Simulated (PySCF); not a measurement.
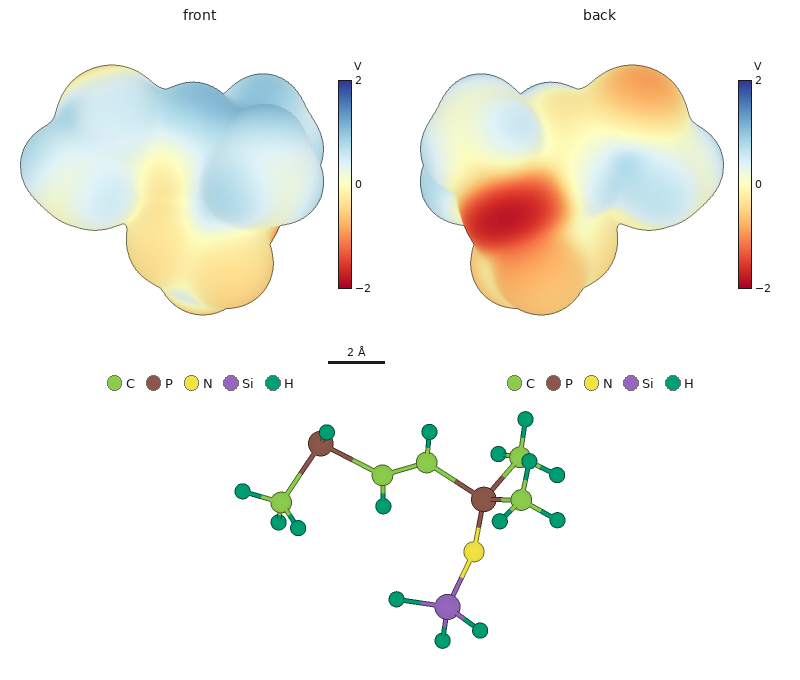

Figure 1: C₅H₁₅NP₂Si. The molecular electrostatic potential painted on the density surface at 0.001 e/bohr³, seen from the front and from behind; the colour scale runs from red (negative) to blue (positive). The bare structure is drawn below in the same view.

Geometry: GFN2-xTB.

All numbers below come from PBE0/pcSseg-1, SCF density, gas phase, non-relativistic in PySCF.

| atom | x (Å) | y (Å) | z (Å) |
| --- | --- | --- | --- |
| C | 3.8185 | 0.0313 | 0.4277 |
| P | 2.9300 | -1.2910 | -0.5177 |
| C | 1.2915 | -0.5205 | -0.5121 |
| C | 0.1340 | -1.1123 | -0.2360 |
| P | -1.3776 | -0.1089 | -0.3868 |
| C | -2.4633 | -0.7974 | 0.9331 |
| C | -2.1492 | -0.6559 | -1.9488 |
| N | -1.1743 | 1.4395 | -0.4544 |
| Si | -0.6469 | 2.4812 | 0.8031 |
| H | 4.8147 | -0.3240 | 0.6835 |
| H | 3.2778 | 0.3012 | 1.3327 |
| H | 3.9160 | 0.9083 | -0.2107 |
| H | 2.6938 | -2.1408 | 0.5713 |
| H | 1.2625 | 0.5167 | -0.8385 |
| H | 0.0692 | -2.1444 | 0.0831 |
| H | -3.4186 | -0.2760 | 0.8854 |
| H | -2.6193 | -1.8670 | 0.8107 |
| H | -2.0039 | -0.6001 | 1.9008 |
| H | -1.5174 | -0.3152 | -2.7668 |
| H | -3.1267 | -0.1854 | -2.0361 |
| H | -2.2474 | -1.7393 | -1.9813 |
| H | 0.6363 | 2.0848 | 1.4149 |
| H | -0.5013 | 3.7723 | 0.1379 |
| H | -1.6102 | 2.5627 | 1.9125 |

Where is the surface potential most negative and most positive?

Answer. The most negative region (about −1.8 V) lies over N8, the most positive (about +1.1 V) over C4, H15, H17 and H21. N8 is a likely acceptor of a hydrogen bond.

How polar is the molecule by this calculation?

Answer. Its dipole moment is 3.53 D.

Timing: the PBE0/pcSseg-1 NMR shielding run behind this (24 atoms in its input) took 97 s of wall time on one thread of Arm Neoverse V1, with a peak memory of 1.2 GiB. The host was shared with other jobs, which can slow a run.
